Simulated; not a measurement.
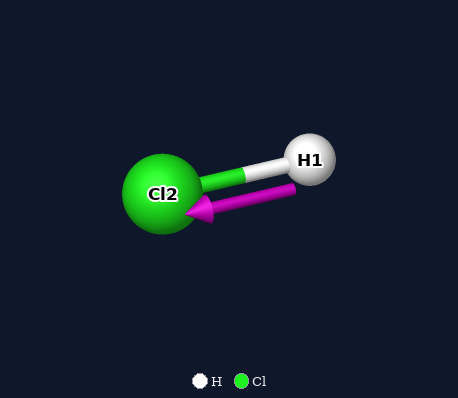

The arrows show one normal mode. Harmonic vibrations computed with RKS PBE0-D4/def2-TZVP at a stationary point of the same level.

Q: Describe the motion.

A: Mostly Cl–H stretching.

Q: At what wavenumber does it lie?

A: 2996 cm⁻¹; it is mode 1 of 1 counted from the lowest.

The PBE0-D4/def2-TZVP vibrational analysis behind this (2 atoms in its input) took 1.8 s on 2 threads of Arm Neoverse V1. The host was shared with other jobs. The program was a development build.
